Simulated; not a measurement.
# TiS2 monolayer (1T): modes against uniaxial strain along a, the zigzag direction, with the width clamped, part 2 of 3

Wanted: the shifts of the zone-centre modes of TiS2 monolayer (1T) with strain.

DFT LDA, scalar-relativistic, plane waves, PAW; PAW set soft_1.

So far. Step 3 (Tight relaxation): The largest force component left is 0.0062 meV/Å, within the tolerances set.

### Step 4. Zone-centre response at rest

The force constants come from the linear response of the density to a displacement.

The modes at rest are the reference of the series.

The input, input.yaml:

```yaml
crystal:
  lattice:
    - [3.3200996716, 0.0, 0.0]
    - [-1.6600498358, 2.8752906586, 0.0]
    - [0.0, 0.0, 29.504]
  atoms:
    - { symbol: Ti, position: [0.0, 0.0, 0.3389370933] }
    - { symbol: S, position: [0.3333333333, 0.6666666667, 0.3869074204] }
    - { symbol: S, position: [0.6666666667, 0.3333333333, 0.2909667662] }
  periodic: [true, true, false]
kpoints:
  mp_grid: { grid: [15, 15, 1] }
hamiltonian:
  xc: lda
  pseudopotentials: { kind: paw, paw: { folder: soft_1 }, xc_functional: pbe }
scf:
  occupations: { method: methfessel_paxton, width: 0.2 }
output:
  eigenvalues: true
phonons:
  method: dfpt
```

On the command line:

```bash
dft run input.yaml --threads 4 --pin off --max-ram 16384MiB --backend cpu --events-out ev --progress --plain --runs-dir out
```

Numbers of over 12 decimals in the logs are rounded to 6 here.

The log of the run:

```text
Warning: crystal.symmetry: narrowed to the stabiliser of the run's FFT grids — unitary ops 12 → 6. A phonons.method: dfpt run fills in the rows of the dynamical matrix that it does not solve by its symmetry operations, which is exact only for operations that map its FFT grids onto themselves: filled in by any other, the frequencies could depend on the order in which like atoms are typed, or, by more than the grids' own error, on where the crystal sits among the grids' points. Excluded: 6 operations. The run can therefore solve more perturbations, solve them on more k-points, or both, and cost more. [rest of the remark cut]
[...]
Crystal: 3 atoms, lattice volume = 281.653 Å³
Basis set: ecut = 420 eV, 5583 PW (Γ), exchange–correlation on 48×48×400 points (8 copies of the dense FFT grid, shifted against one another)
Bands: 16, of which v1, the nominal top of the filled ones, is band 12 counted from 1 (11 counted from 0)
Symmetry: 12 space group operations
k-points: 64 of 225 (irreducible under 2 space group operations, time reversal used)
[...]
SCF iter   1: F=—  HF=-4194.246704 eV  |F-HF|=—  |Δ(HF+E_count)|=         —  Δρ=2.96e-2  dr2=3.15e0  ethr=3.10e-3  ⟨swp⟩=15.9  Hψ=10573  notcnv=0
[...]
SCF iter  12: F=-4193.312176 eV  HF=-4193.312176 eV  |F-HF|=3.91e-11  |Δ(HF+E_count)|=  8.19e-11  S|Δr|=    0.00e0  Δρ=8.53e-9  dr2=2.35e-13  ethr=1.00e-12  ⟨swp⟩=12.8  Hψ=9758  notcnv=0
SCF 1 converged in 12 iterations: F = -4193.312176 eV  dr2 = 2.35e-13
[...]
DFPT response loops at Γ: preconditioner auto → none (partly filled bands, converged f_vac=0.771); β = 0.50; Broyden in place of MSR1
SCF converged after 12 iterations
[...]
Free energy (F): -4193.312176 eV
[...]
Internal energy: -4193.313910 eV  (E = F + TS)
E sigma→0 (E₀):  -4193.312609 eV
Entropy (-TS):   0.001734 eV (0.578 meV/atom)
Fermi energy:    -5.946909 eV
Step filling:    the computed levels leave a gap of 0.0000 eV = 0.0 smearing widths at the electron count; against every level under it full and every level over it empty, smearing changes F+E_penalty+E_count by -0.091 meV and its σ→0 estimate by -0.525 meV
[...]
--- Band table (eV; the first three rows and the last of 64) ---
  k-point 0: bands = [... 8 lower, -8.6675, -7.4667, -5.6720, -5.6720, -5.4209, -5.4209, -4.8473, -1.9603]
  k-point 1: bands = [... 8 lower, -8.6460, -7.2860, -6.2736, -6.0574, -5.2334, -5.0462, -4.7009, -2.1941]
  k-point 2: bands = [... 8 lower, -8.5913, -7.2119, -6.9984, -6.5025, -5.2678, -4.6410, -4.4287, -2.6172]
  k-point 63: bands = [... 8 lower, -8.9744, -8.8370, -8.5687, -7.6278, -4.9178, -4.3540, -3.9445, -2.9196]
--- Phonons (Γ-DFPT): 6 representative perturbations + reference, on 64 of 225 k-points (Σ response iterations 31) ---
  ASR residual: 7.394e-5 → 0.000e0 eV/Å²; symmetrization residual: 2.651e-5 eV/Å²
  The last average, over the group as it would stand without the narrowing to the FFT grids, took up to 1.114e-6 eV/Å² of the zone centre's force constants
  ASR residual per site (eV/Å²): 7.39e-5 3.67e-5 3.73e-5
  Γ frequencies (cm⁻¹): 0.00 0.00 0.00 179.04 179.04 246.38 246.38 333.17 389.23
  non-analytic LO–TO correction: not included (Born effective charges unavailable; polar crystals: no LO–TO splitting at Γ)
```

The job ended after 67 s (4 threads of Arm Neoverse V1, shared host; peak memory 1.3 GiB).

Reading the cycles: dr2 is the Hartree energy of the density residual (eV), the measure of convergence; HF is the Harris–Foulkes estimate of the energy, which meets the free energy F at convergence.

This step gave:

```yaml
sum_rule_residual_before_enforcement: 7.39e-5 eV/Å²
point_group: -3m
highest_optical_mode_at_the_zone_centre_no_lo_to_term: 389.2 cm⁻¹
lowest_optical_zone_centre_mode: 179.0 cm⁻¹
```

Patterns of degenerate modes are one choice out of their space. Modes at Γ, with each element's share of the kinetic energy:

```
mode  frequency (cm⁻¹)  symmetry  Ti %  S %
   1               0.0  acoustic    43   57
   2               0.0  acoustic    43   57
   3               0.0  acoustic    43   57
   4             179.0        Eu    57   43
   5             179.0        Eu    57   43
   6             246.4        Eg     0  100
   7             246.4        Eg     0  100
   8             333.2       A1g     0  100
   9             389.2       A2u    57   43
```

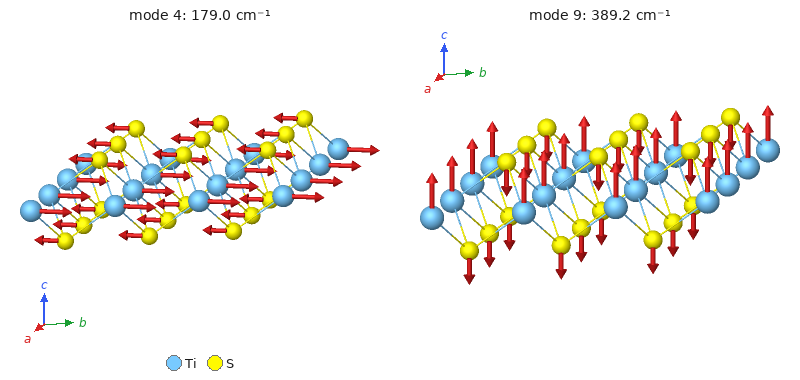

Displacement patterns of modes 4 and 9 at Γ; arrows are exaggerated. 3×3×1 cells are drawn. Some periodic images of atoms are drawn too.

Before it was imposed, the acoustic sum rule was missed by 7.4e-5 eV/Å². Small misses are needed for a sound result but don't prove that mesh and cutoff are converged. The lowest optical mode is real, 179 cm⁻¹.

### Step 5. A member of the series: uniaxial strain of +5 % along a, the zigzag direction, with the width clamped

The cell takes a uniaxial strain of +5 % along a, the zigzag direction, with the width clamped. The cell is held, and the atoms relax in it.

input.yaml, the sections that differ from step 4:

```yaml
crystal:
  lattice:
    - [3.4861046551, 0.0, 0.0]
    - [-1.7430523276, 2.8752906586, 0.0]
    - [0.0, 0.0, 29.504]
  atoms:
    - { symbol: Ti, position: [0.0, 0.0, 0.3389370933] }
    - { symbol: S, position: [0.3360414392, 0.6720828784, 0.3859316793] }
    - { symbol: S, position: [0.6639585608, 0.3279171216, 0.2919425073] }
  periodic: [true, true, false]
output:
  forces: true
  stress: true
  eigenvalues: true
relax:
  adjacent_minimum: "off"
  f_tol: 0.001
  max_steps: 60
# kpoints, hamiltonian, scf: as in step 4
# phonons: removed
```

The log of the run:

```text
[...]
--- Relaxed structure (4 steps of the walk, 4 accepted, 0 SCFs on fresh bases) ---
  F+E_penalty+E_count = -4193.25472883 eV   max|allowed force component| = 1.932e-5 eV/Å
  cell:  # Å, volume = 295.7352 Å³
    - [3.4861046551, 3.031085124295225e-11, 0.0]
    - [-1.743052327575, 2.875291, 0.0]
    - [0.0, 0.0, 29.504]
  atoms:
    - { symbol: Ti, position: [0, 0, 0.338937] }
    - { symbol: S, position: [0.336655, 0.673310, 0.385689] }
    - { symbol: S, position: [0.663345, 0.326690, 0.292185] }
[key lines of the parts left out:]
SCF converged after 6 iterations
Free energy (F): -4193.254729 eV
Fermi energy:    -5.955646 eV
P = ½ c Tr σ = -2.2040 N/m
```

It took 21 s on 4 threads; peak memory 0.67 GiB.

Step by step:

```
step  energy less that of the first step (eV)  largest force component (eV/Å)
   1                                   0.0000                          0.0867
   2                                  -0.0007                          0.0146
   3                                  -0.0007                          0.0036
   4                                  -0.0007                          0.0000
```

The run keeps the 4 symmetry operations that it works with, so distortions that break them were not tested.

Final coordinates:

```
Ti S
1.0
     3.48610    0.00000    0.00000
    -1.74305    2.87529    0.00000
     0.00000    0.00000   29.50400
Ti S
1 2
Cartesian
  0.0000 0.0000 10.0000
  0.0000 1.9360 11.3794
  1.7431 0.9393 8.6206
```

Numbers from this step:

```
area per atom : 3.341 Å²
```

The largest force component left is 0.019 meV/Å.

### Step 6. Modes of this member: uniaxial strain of +5 % along a, the zigzag direction, with the width clamped

The zone-centre modes follow for uniaxial strain of +5 % along a, the zigzag direction, with the width clamped.

input.yaml, the sections that differ from step 5:

```yaml
crystal:
  lattice:
    - [3.4861046551, 0.0, 0.0]
    - [-1.7430523276, 2.8752906586, 0.0]
    - [0.0, 0.0, 29.504]
  atoms:
    - { symbol: Ti, position: [0.0, 0.0, 0.3389370933] }
    - { symbol: S, position: [0.3366549193, 0.6733098385, 0.3856894823] }
    - { symbol: S, position: [0.6633450807, 0.3266901615, 0.2921847043] }
  periodic: [true, true, false]
output:
  eigenvalues: true
phonons:
  method: dfpt
# kpoints, hamiltonian, scf: as in step 5
# relax: removed
```

The log of the run:

```text
[...]
Crystal: 3 atoms, lattice volume = 295.735 Å³
Basis set: ecut = 420 eV, 5799 PW (Γ), exchange–correlation on 48×48×400 points (8 copies of the dense FFT grid, shifted against one another)
Bands: 16, of which v1, the nominal top of the filled ones, is band 12 counted from 1 (11 counted from 0)
Symmetry: 4 space group operations
k-points: 64 of 225 (irreducible under 2 space group operations, time reversal used)
[...]
SCF iter   1: F=—  HF=-4194.225019 eV  |F-HF|=—  |Δ(HF+E_count)|=         —  Δρ=3.06e-2  dr2=3.51e0  ethr=3.10e-3  ⟨swp⟩=15.4  Hψ=10298  notcnv=0
[...]
SCF iter  12: F=-4193.254693 eV  HF=-4193.254693 eV  |F-HF|=4.73e-11  |Δ(HF+E_count)|=  3.09e-10  S|Δr|=    0.00e0  Δρ=1.33e-8  dr2=1.10e-12  ethr=1.00e-12  ⟨swp⟩=12.8  Hψ=7829  notcnv=0
SCF 1 converged in 12 iterations: F = -4193.254693 eV  dr2 = 1.10e-12
[...]
SCF converged after 12 iterations
[...]
Free energy (F): -4193.254693 eV
[...]
Internal energy: -4193.258391 eV  (E = F + TS)
E sigma→0 (E₀):  -4193.255617 eV
Entropy (-TS):   0.003699 eV (1.233 meV/atom)
Fermi energy:    -5.955680 eV
[...]
--- Band table (eV; the first three rows and the last of 64) ---
  k-point 0: bands = [... 8 lower, -8.7695, -7.3294, -6.0846, -5.7920, -5.7176, -5.4937, -4.8382, -2.1969]
  k-point 1: bands = [... 8 lower, -8.9632, -7.1594, -6.4459, -6.3225, -5.3689, -5.3301, -4.7387, -2.3234]
  k-point 2: bands = [... 8 lower, -8.9626, -7.2040, -6.9053, -6.8749, -5.3300, -4.9566, -4.5427, -2.7272]
  k-point 63: bands = [... 8 lower, -9.0705, -8.8942, -8.4995, -7.5372, -5.0337, -4.5410, -4.3948, -2.9944]
[...]
ASR residual: 5.714e-5 → 0.000e0 eV/Å²; symmetrization residual: 8.976e-6 eV/Å²
[...]
ASR residual per site (eV/Å²): 5.71e-5 2.66e-5 2.39e-5
  Γ frequencies (cm⁻¹): 0.00 0.00 0.00 144.30 146.87 241.13 248.72 325.62 368.43
[...]
```

Wall time 1.7 min (4 threads); peak memory 1.3 GiB; 6.6 min of CPU time.

Numbers from this step:

```
sum-rule residual before enforcement                    : 5.71e-5 eV/Å²
point group                                             : 2/m
highest optical mode at the zone centre (no LO-TO term) : 368.4 cm⁻¹
lowest optical zone-centre mode                         : 144.3 cm⁻¹
```

Patterns of degenerate modes are one choice out of their space. Modes at Γ, with each element's share of the kinetic energy:

```
mode  frequency (cm⁻¹)  symmetry  Ti %  S %
   1               0.0  acoustic    43   57
   2               0.0  acoustic    43   57
   3               0.0  acoustic    43   57
   4             144.3        Au    57   43
   5             146.9        Bu    57   43
   6             241.1        Bg     0  100
   7             248.7        Ag     0  100
   8             325.6        Ag     0  100
   9             368.4        Bu    57   43
```

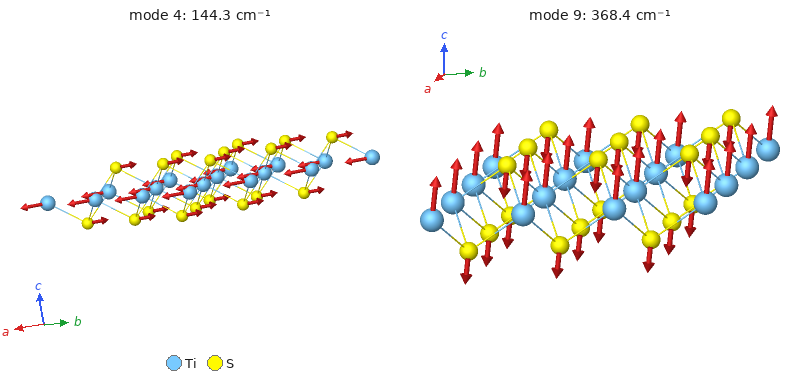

Displacement patterns of modes 4 and 9 at Γ; arrows are exaggerated. 3×3×1 cells are drawn. Some periodic images of atoms are drawn too.

The lowest optical mode is real, 144 cm⁻¹, and the highest lies at 368.4 cm⁻¹.

For the highest optical mode at the zone centre (no LO-TO term), step 4 gave 389 cm⁻¹; this run, with strain 5 %, gives 368 cm⁻¹ (-5 %).

### Step 7. A member of the series: uniaxial strain of -3 % along a, the zigzag direction, with the width clamped

The cell takes a uniaxial strain of -3 % along a, the zigzag direction, with the width clamped. The cell is held, and the atoms relax in it.

input.yaml, the sections that differ from step 6:

```yaml
crystal:
  lattice:
    - [3.2204966814, 0.0, 0.0]
    - [-1.6102483407, 2.8752906586, 0.0]
    - [0.0, 0.0, 29.504]
  atoms:
    - { symbol: Ti, position: [0.0, 0.0, 0.3389370933] }
    - { symbol: S, position: [0.3318085651, 0.6636171303, 0.3874244766] }
    - { symbol: S, position: [0.6681914349, 0.3363828697, 0.29044971] }
  periodic: [true, true, false]
output:
  forces: true
  stress: true
  eigenvalues: true
relax:
  adjacent_minimum: "off"
  f_tol: 0.001
  max_steps: 60
# kpoints, hamiltonian, scf: as in step 6
# phonons: removed
```

The log of the run:

```text
[...]
Crystal: 3 atoms, lattice volume = 273.203 Å³
Basis set: ecut = 420 eV, 5415 PW (Γ)
Bands: 16, of which v1, the nominal top of the filled ones, is band 12 counted from 1 (11 counted from 0)
Symmetry: 4 space group operations
[...]
k-points: 64 of 225
[...]
--- Relaxed structure (4 steps of the walk, 4 accepted, 0 SCFs on fresh bases) ---
  F+E_penalty+E_count = -4193.28995310 eV   max|allowed force component| = 2.979e-5 eV/Å
  cell:  # Å, volume = 273.2030 Å³
    - [3.2204966814, 0.0, 0.0]
    - [-1.6102483407, 2.8752906586, 0.0]
    - [0.0, 0.0, 29.504]
  atoms:
    - { symbol: Ti, position: [0.0, 0.0, 0.338937] }
    - { symbol: S, position: [0.330995, 0.661990, 0.387686] }
    - { symbol: S, position: [0.669005, 0.338010, 0.290189] }
[key lines of the parts left out:]
SCF converged after 5 iterations
Free energy (F): -4193.289953 eV
Fermi energy:    -5.922223 eV
P = ½ c Tr σ = 1.5069 N/m
```

It took 20 s on 4 threads; peak memory 0.65 GiB; 75 s of CPU time.

Step by step:

```
step  energy less that of the first step (eV)  largest force component (eV/Å)
   1                                   0.0000                          0.1057
   2                                  -0.0009                          0.0142
   3                                  -0.0010                          0.0049
   4                                  -0.0010                          0.0000
```

Forces are held to the 4 operations that the run works with; a distortion that breaks them can't arise in this run.

Final coordinates:

```
Ti S
1.0
     3.22050    0.00000    0.00000
    -1.61025    2.87529    0.00000
     0.00000    0.00000   29.50400
Ti S
1 2
Direct
  0.00000 0.00000 0.33894
  0.33099 0.66199 0.38769
  0.66901 0.33801 0.29019
```

This step gave:

```yaml
area_per_atom: 3.087 Å²
```

The largest force component left is 0.030 meV/Å.

[end of part 2 of 3]

[Logs are printed without paths, hosts, clocks, repeated set-up lines and the standing remarks that a program may print on its own settings, such as how far it seeks lower states.]

[Hosts, paths, dates, database ids (printed as entryN), source tags and the programs' standing remarks are cut or masked in the printed files.]
